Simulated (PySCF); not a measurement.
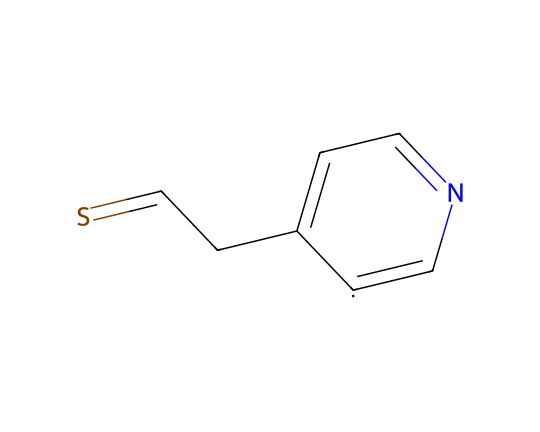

State: neutral, doublet. Computed geometry: GFN2-xTB optimisation. No frequency run is at hand to confirm it as a minimum. Method: UKS B3LYP, pcH-1 on C H N S, non-relativistic (PySCF 2.14.0).

Computed properties:

The species is C7H6NS (`S=CCc1[c]cncc1`).
- ⟨S²⟩ of the determinant: 0.757
- isotropic g value: 2.00230

The PySCF run behind this (15 atoms in its input) needed 1.8 min on one thread of Arm Neoverse V1, with a peak memory of 0.98 GiB. The host was shared with other jobs, which can slow a run.
